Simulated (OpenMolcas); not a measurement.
# C3H4 (SMILES [CH]C=C): levels of theory compared

Aim: a comparison of 6 runs (UB3LYP/6-31G*, UPBE0/def2-SVP, UTPSS/aug-cc-pVDZ, UBP86/def2-TZVP, ROCCSD/6-31G**) of C3H4. 

The results are computed with OpenMolcas 26.06.

1 further run of the same task is left out (set aside as unsound or not needed).

## Step 1: The molecule

C3H4: 7 atoms, total charge 0, spin state triplet. SMILES: `[CH]C=C`. Geometry: relaxed at GFN2-xTB.

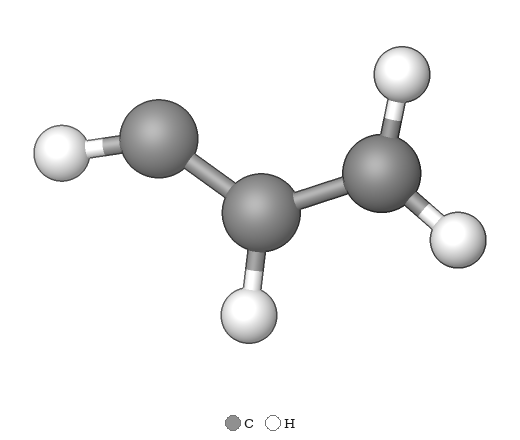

Viewed from a chosen angle; carbon grey, hydrogen white.

## Step 2: Energy and gradient at UB3LYP/6-31G(d) (spherical functions) (run 1)

test.input

```
* C3H4 Kohn-Sham DFT

&GATEWAY
  BasLib
  $CurrDir
  Coord
  7
  angstrom
  C       -1.408180      -0.048670      -0.096440
  C       -0.091570      -0.004980      -0.345170
  C        0.921450       0.032630       0.588920
  H       -2.298100      -0.076470      -0.681850
  H        0.223030       0.000440      -1.397450
  H        0.700440       0.032550       1.640460
  H        1.952930       0.064500       0.291520
  Basis
  6-31Gs
  Group
  NoSym

&SEWARD
  GridInput
  Grid=UltraFine
  End of Grid

&SCF
  UHF
  Spin
  3
  KSDFT
  B3LYP
  Thresholds
  1e-10 1e-07 1e-07 1e-05
  PrOrbitals
  1 2

&ALASKA
```

The basis set 6-31G* is read from a file made from the Basis Set Exchange's data (not shown).

Launch:

```sh
$ export MOLCAS_MEM=1860
$ pymolcas test.input > test.log
```

Log:

```text
--- Start Module: gateway ---
[...]
--- Stop Module: gateway /rc=_RC_ALL_IS_WELL_ ---
[...]
      Basis functions           50
[...]
--- Start Module: scf ---
[...]
       Convergence after  19 Iterations
[...]
::    Total KS-DFT energy                            -116.5719831795
[...]
      Total spin, S                                     1.0127651627
[...]
      Total electronic charge=   22.000000
      Total            charge=   -0.000000
[...]
      Dipole Moment (debye):
      Origin of the operator (angstrom)=   -0.1588   -0.0058    0.0404
                   X=  1.7147E-01               Y=  7.2266E-03               Z= -6.4628E-01           Total=  6.6868E-01
      Quadrupole Moment (debye*angstrom):
[...]
--- Stop Module: scf /rc=_RC_ALL_IS_WELL_ ---
[...]
--- Start Module: alaska ---
[...]
 *              Molecular gradients               *
 **************************************************
  Irreducible representation: a
 ------------------------------------------------------------------------------------------
                              X                       Y                       Z
 ------------------------------------------------------------------------------------------
  C1                1.63342178614894E-02    3.69728002318936E-04   -1.05684829423529E-02
  C2               -1.88069756567053E-02   -4.64853394559095E-04    1.26018126749958E-02
  C3               -2.66852591224076E-03   -1.77104978153902E-04   -3.75051788861214E-03
  H4                1.03544834467697E-02    4.18191349799951E-04    6.34936637892713E-03
  H5                1.03415434421228E-03    3.18580893591131E-05    1.27615851692342E-03
  H6                1.02662262358483E-03    5.83084563281332E-05   -7.96488640020465E-03
  H7               -7.27397670714813E-03   -2.36127525095817E-04    2.05654966034596E-03
 ------------------------------------------------------------------------------------------
--- Stop Module: alaska /rc=_RC_ALL_IS_WELL_ ---
[...]
```

Run time: 26 s. Hardware: 1 thread of Intel Xeon Platinum 8488C (Sapphire Rapids), shared host; peak memory 0.38 GiB.

## Step 3: Energy and forces at UB3LYP/6-31G(d) (Cartesian functions) (run 2)

mol.input

```
&GATEWAY
 BasLib
 $CurrDir
 Coord
 7
 angstrom
 C       -1.408180      -0.048670      -0.096440
 C       -0.091570      -0.004980      -0.345170
 C        0.921450       0.032630       0.588920
 H       -2.298100      -0.076470      -0.681850
 H        0.223030       0.000440      -1.397450
 H        0.700440       0.032550       1.640460
 H        1.952930       0.064500       0.291520
 Basis
 6-31Gs
 Group
 NoSym

&SEWARD
 GridInput
 Grid=UltraFine
 End of Grid

&SCF
 UHF
 Spin
 3
 KSDFT
 B3LYP
 Thresholds
 1e-10 1e-07 1e-07 1e-05
 PrOrbitals
 1 2

&ALASKA
```

The basis set 6-31G* is read from a file made from the Basis Set Exchange's data (not shown).

Launch:

```sh
$ export MOLCAS_MEM=1860
$ pymolcas mol.input > mol.log
```

Log:

```text
--- Start Module: gateway ---
[...]
--- Stop Module: gateway /rc=_RC_ALL_IS_WELL_ ---
[...]
      Basis functions           53
[...]
--- Start Module: scf ---
[...]
       Convergence after  20 Iterations
[...]
::    Total KS-DFT energy                            -116.5745501344
[...]
      Total spin, S                                     1.0127657036
[...]
      Total electronic charge=   22.000000
      Total            charge=   -0.000000
[...]
      Dipole Moment (debye):
      Origin of the operator (angstrom)=   -0.1588   -0.0058    0.0404
                   X=  1.7232E-01               Y=  7.2590E-03               Z= -6.4702E-01           Total=  6.6961E-01
      Quadrupole Moment (debye*angstrom):
[...]
--- Stop Module: scf /rc=_RC_ALL_IS_WELL_ ---
[...]
--- Start Module: alaska ---
[...]
 *              Molecular gradients               *
 **************************************************
  Irreducible representation: a
 ------------------------------------------------------------------------------------------
                              X                       Y                       Z
 ------------------------------------------------------------------------------------------
  C1                1.59991324333468E-02    3.59102855109650E-04   -1.05842916321732E-02
  C2               -1.87835757411690E-02   -4.65909853719700E-04    1.22611973878044E-02
  C3               -2.39748977378884E-03   -1.66968410144935E-04   -3.49688758456246E-03
  H4                1.03686572101074E-02    4.18481271855245E-04    6.40954695713614E-03
  H5                1.03758622581007E-03    3.22062567442959E-05    1.29466211509577E-03
  H6                1.01577326427404E-03    5.81447110438015E-05   -7.93407393675238E-03
  H7               -7.24008361856843E-03   -2.35056830888411E-04    2.04984669346764E-03
 ------------------------------------------------------------------------------------------
--- Stop Module: alaska /rc=_RC_ALL_IS_WELL_ ---
[...]
```

Wall time 28 s (1 thread of Intel Xeon Platinum 8488C (Sapphire Rapids), shared host); peak memory 0.38 GiB.

## Step 4: Energy and gradient at UPBE0/def2-SVP (run 3)

run.inp

```
>>> EXPORT MOLCAS_PRINT=2

&GATEWAY
 BasLib
 $CurrDir
 Coord
 7
 angstrom
 C       -1.408180      -0.048670      -0.096440
 C       -0.091570      -0.004980      -0.345170
 C        0.921450       0.032630       0.588920
 H       -2.298100      -0.076470      -0.681850
 H        0.223030       0.000440      -1.397450
 H        0.700440       0.032550       1.640460
 H        1.952930       0.064500       0.291520
 Basis
 def2-SVP
 Group
 NoSym

&SEWARD
 GridInput
 Grid=UltraFine
 End of Grid

&SCF
 UHF
 Spin
 3
 KSDFT
 PBE0
 Thresholds
 1e-10 1e-07 1e-07 1e-05
 PrOrbitals
 1 2

&ALASKA
```

The basis set def2-SVP is read from a file made from the Basis Set Exchange's data (not shown).

Launch:

```sh
$ export MOLCAS_MEM=1860
$ pymolcas run.inp > run.log
```

Log:

```text
--- Start Module: gateway ---
[...]
--- Stop Module: gateway /rc=_RC_ALL_IS_WELL_ ---
[...]
      Basis functions           62
[...]
--- Start Module: scf ---
[...]
       Convergence after  18 Iterations
[...]
::    Total KS-DFT energy                            -116.3441674751
[...]
      Total spin, S                                     1.0170528261
[...]
      Total electronic charge=   22.000000
      Total            charge=   -0.000000
[...]
      Dipole Moment (debye):
      Origin of the operator (angstrom)=   -0.1588   -0.0058    0.0404
                   X=  1.9136E-01               Y=  7.8915E-03               Z= -6.4478E-01           Total=  6.7263E-01
      Quadrupole Moment (debye*angstrom):
[...]
--- Stop Module: scf /rc=_RC_ALL_IS_WELL_ ---
[...]
--- Start Module: alaska ---
[...]
 *              Molecular gradients               *
 **************************************************
  Irreducible representation: a
 ------------------------------------------------------------------------------------------
                              X                       Y                       Z
 ------------------------------------------------------------------------------------------
  C1                1.28806365144944E-02    2.51384659135268E-04   -1.32824373111537E-02
  C2               -2.09075301340971E-02   -5.42574851039097E-04    7.77205800279113E-03
  C3                1.76920983108797E-03   -5.50272547056307E-06    5.41898489070824E-04
  H4                1.53595309753025E-02    5.81374121612452E-04    9.31226105259886E-03
  H5                3.51634492806063E-04    2.08432626921419E-05    4.76186532489908E-03
  H6                2.66308285036715E-03    7.73010040717257E-05   -1.31880699596594E-02
  H7               -1.21165645300265E-02   -3.82825471002310E-04    4.08242440144291E-03
 ------------------------------------------------------------------------------------------
--- Stop Module: alaska /rc=_RC_ALL_IS_WELL_ ---
[...]
```

Wall time 28 s (1 thread of Intel Xeon Platinum 8488C (Sapphire Rapids), shared host); peak memory 0.4 GiB.

Runs 4 to 5 aren't shown in full; the table further down has their settings and results.

## Step 5: The energy at ROCCSD/6-31G(d,p) (spherical functions) (run 6)

coord.xyz

```xyz
7

C     -1.408180    -0.048670    -0.096440
C     -0.091570    -0.004980    -0.345170
C      0.921450     0.032630     0.588920
H     -2.298100    -0.076470    -0.681850
H      0.223030     0.000440    -1.397450
H      0.700440     0.032550     1.640460
H      1.952930     0.064500     0.291520
```

calc.input

```
* C3H4 CCSD

&GATEWAY
 BasLib=$CurrDir
 Coord=coord.xyz
 Basis=6-31Gss
 Group=NoSym

&SEWARD

&SCF
 UHF
 Spin=3
 Thresholds=1e-10 1e-07 1e-07 1e-05
 PrOrbitals=1 1

&RASSCF
 FileOrb=$Project.UnaOrb
 Spin=3
 Nactel=2 0 0
 Inactive=10
 Ras2=2
 OutOrbitals=Canonical
 OrbListing=Nothing

&MOTRA
 JobIph
 Frozen=3

&CCSDT
 CCSD
 Iterations=80
 Accuracy=1e-08
 Extrapolation=5 4
```

The basis set 6-31G** is read from a file made from the Basis Set Exchange's data (not shown).

Launch:

```sh
$ export MOLCAS_MEM=1860
$ pymolcas calc.input > calc.log
```

Log:

```text
--- Start Module: gateway ---
[...]
--- Stop Module: gateway /rc=_RC_ALL_IS_WELL_ ---
[...]
      Basis functions           62
[...]
       Convergence after  20 Iterations
[...]
::    Total SCF energy                               -115.8358716906
[...]
      Total spin, S                                     1.0750433490
[...]
      Number of active orbitals                  2
[...]
      Spin quantum number                      1.0
[...]
      Active orbitals                            2
[...]
      Number of CSFs                             1
[...]
      Number of root(s) required                 1
[...]
      Convergence after 13 iterations
[...]
      printout of CI-coefficients larger than  0.05 for root  1
      energy=    -115.805916
      conf/sym  11     Coeff  Weight
             1  uu   1.00000 1.00000
      Natural orbitals and occupation numbers for root  1
      sym 1:   1.000000   1.000000
      ************************************************************************************************************************
      *                                                    Final results                                                     *
[...]
::    RASSCF root number  1 Total energy:   -115.80591575
[...]
      Total electronic charge=   22.000000
      Total            charge=   -0.000000
[...]
      Dipole Moment (debye):
      Origin of the operator (angstrom)=   -0.1588   -0.0058    0.0404
                   X=  1.1834E-02               Y=  2.0608E-03               Z= -5.9768E-01           Total=  5.9780E-01
      Quadrupole Moment (debye*angstrom):
[...]
--- Start Module: motra ---
[...]
      *** WARNING: Default frozen orbitals is overwritten by user input.
      *** Default values:   3
[...]
--- Stop Module: motra /rc=_RC_ALL_IS_WELL_ ---
--- Start Module: ccsdt ---
[...]
      Convergence after                    17  Iterations
      Total energy (diff) :    -116.21544301      -0.00000001
[...]
--- Stop Module: ccsdt /rc=_RC_ALL_IS_WELL_ ---
[...]
```

Run time: 11 s. Hardware: 1 thread of Intel Xeon Platinum 8488C (Sapphire Rapids), shared host; peak memory 0.4 GiB.

## Step 6: All runs side by side

| run | level | Cartesian functions | task | energy (Eh) | dipole moment (D) | HOMO energy (eV) | LUMO energy (eV) | wall time |
| --- | --- | --- | --- | --- | --- | --- | --- | --- |
| 1 | UB3LYP/6-31G* (spherical functions) | no | gradient | -116.571983 | 0.67 | -5.41 | -1.74 | 26 s |
| 2 | UB3LYP/6-31G* (Cartesian functions) | yes | gradient | -116.574550 | 0.67 | -5.41 | -1.74 | 28 s |
| 3 | UPBE0/def2-SVP | no | gradient | -116.344167 | 0.67 | -6.05 | -1.65 | 28 s |
| 4 | UTPSS/aug-cc-pVDZ | no | gradient | -116.614863 | 0.69 | -4.94 | -2.77 | 1.9 min |
| 5 | UBP86/def2-TZVP | no | gradient | -116.613117 | 0.74 | -4.96 | -3.17 | 81 s |
| 6 | ROCCSD/6-31G** (spherical functions) | no | energy | -116.215443 | – | – | – | 11 s |

## Step 7: What came out

```
           quantity          value
run 6: total energy  -116.21544 Eh
```

In words: Over runs 1, 2, 3, 4, 5 the dipole moment (its size) runs from 0.67 D (UB3LYP/6-31G*) to 0.74 D (UBP86/def2-TZVP). The two ends differ in method and basis. Totals of different functionals can't be ranked against each other. All runs together took 4.8 min, the longest 1.9 min.
